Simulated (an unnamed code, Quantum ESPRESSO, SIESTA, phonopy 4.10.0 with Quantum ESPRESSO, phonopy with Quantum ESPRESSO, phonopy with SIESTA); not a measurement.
Consider BaNb, space group Pm-3m.

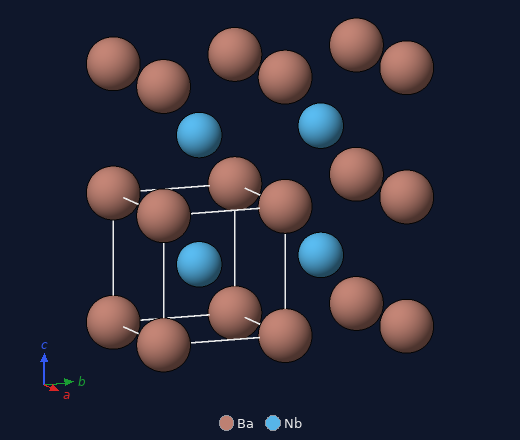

The structure (barium pink, niobium blue). 1×2×2 cells are drawn. Some periodic images of atoms are drawn too.

The structure is cubic, space group Pm-3m (No. 221). Conventional cell: a = 3.722 Å, b = 3.722 Å, c = 3.722 Å, α = 90.00°, β = 90.00°, γ = 90.00°. Ba has 8 Nb at 3.22 Å nearest. Nearest to Nb lie 8 Ba at 3.22 Å. Farther neighbours are not listed.

```
Ba Nb
1.0
     3.72160    0.00000    0.00000
     0.00000    3.72160    0.00000
     0.00000    0.00000    3.72160
Ba Nb
1 1
Direct
  0.00000 0.00000 0.00000
  0.50000 0.50000 0.50000
```

Level of theory: DFT PBEsol, plane waves, GBRV ultrasoft pseudopotentials, in phonopy 4.10.0 with Quantum ESPRESSO 7.5. Settings: X PBEsol, P GBRV ultrasoft, cutoff 40 Ry, smearing width 0.00735 Ry, 10×10×10 k-mesh, own relaxed cell on, 1×1×1 supercell, displacement 0.02 Å, n displaced cells 2.

No LO-TO term; unit eigenvectors of the mass-weighted matrix.

**Question.** Give the vibrational modes at Γ at this level of theory.

2 atoms give 6 modes, of which three are translations at zero and 3 are optical. In the optical mode the centre of mass rests, so Nb takes the share M(Ba)/(M(Nb) + M(Ba)) = 60 % of the kinetic energy. The highest mode in this list at Γ, 135.5 cm⁻¹, has its largest share on Nb (60 % of the kinetic energy).

The modes at Γ (shares of kinetic energy by element, %):

```tsv
mode	frequency (cm⁻¹)	symmetry	Ba %	Nb %
1	0.0	T1u	60	40
2	0.0	T1u	60	40
3	0.0	T1u	60	40
4	135.5	T1u	40	60
5	135.5	T1u	40	60
6	135.5	T1u	40	60
```

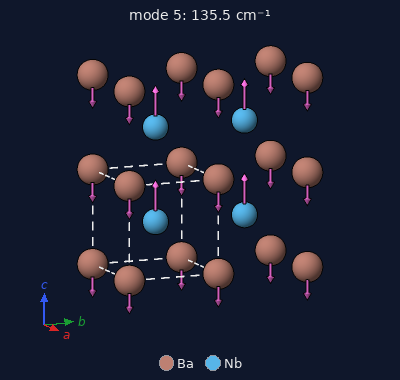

Displacement patterns of mode 5 at Γ; arrows are exaggerated. 1×2×2 cells are drawn.

Measured cost: 25 s on 4 threads of Intel Xeon at 2.70GHz, shared host (Quantum ESPRESSO, forces on displaced supercells, PBEsol, BaNb, 2 atoms, k-mesh 10×10×10, supercell 1×1×1).

[Host names and launcher messages were left out of these logs when they were recorded.]

[Logs are printed without paths, hosts, clocks, repeated set-up lines and the standing remarks that a program may print on its own settings, such as how far it seeks lower states.]

[Hosts, paths, dates, database ids (printed as entryN), source tags and the programs' standing remarks are cut or masked in the printed files.]
